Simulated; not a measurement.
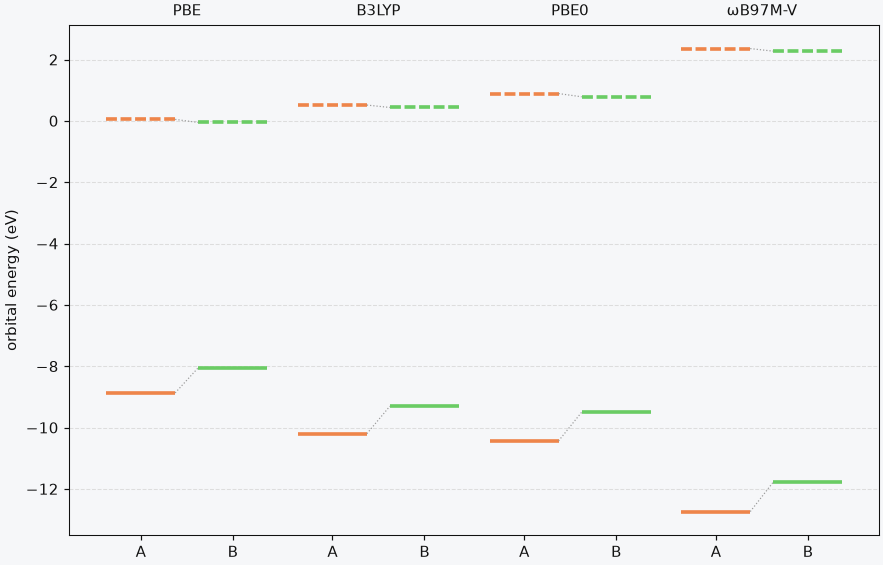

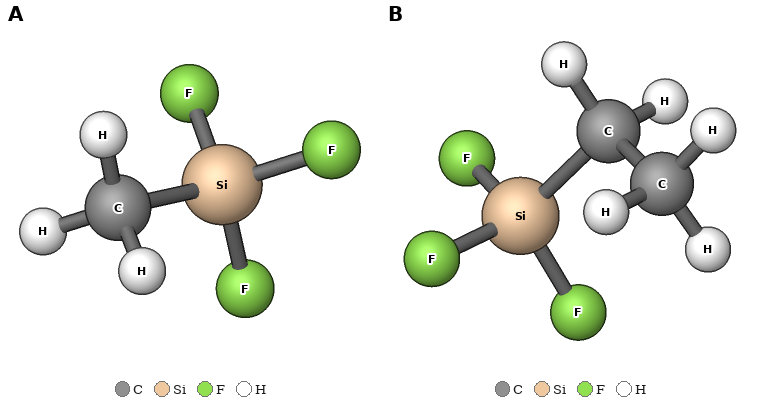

One change: A, CH₃F₃Si (SMILES C[Si](F)(F)F), becomes B, C₂H₅F₃Si (SMILES CC[Si](F)(F)F). H on C is replaced by CH₃. HOMO (solid) and LUMO (dashed) computed in def2-TZVPP at PBE0-D4/def2-TZVP geometries, both minima by their frequencies, gas phase. Empty levels above zero depend strongly on the basis.

**What does the change do to HOMO and LUMO?**

PBE: the HOMO rises by 0.82 eV, the LUMO falls by 0.10 eV, and the separation goes from 8.92 to 8.00 eV. B3LYP: the HOMO rises by 0.90 eV, the LUMO falls by 0.08 eV, and the separation goes from 10.71 to 9.74 eV. PBE0: the HOMO rises by 0.93 eV, the LUMO falls by 0.11 eV, and the separation goes from 11.32 to 10.29 eV. ωB97M-V: the HOMO rises by 0.96 eV, the LUMO falls by 0.08 eV, and the separation goes from 15.09 to 14.05 eV.

**Do the functionals agree on the effect?**

They agree on the direction for both levels; the HOMO shift lies between 0.82 and 0.96 eV and the LUMO shift between −0.11 and −0.08 eV, while the separations themselves differ by up to 6.2 eV between functionals.
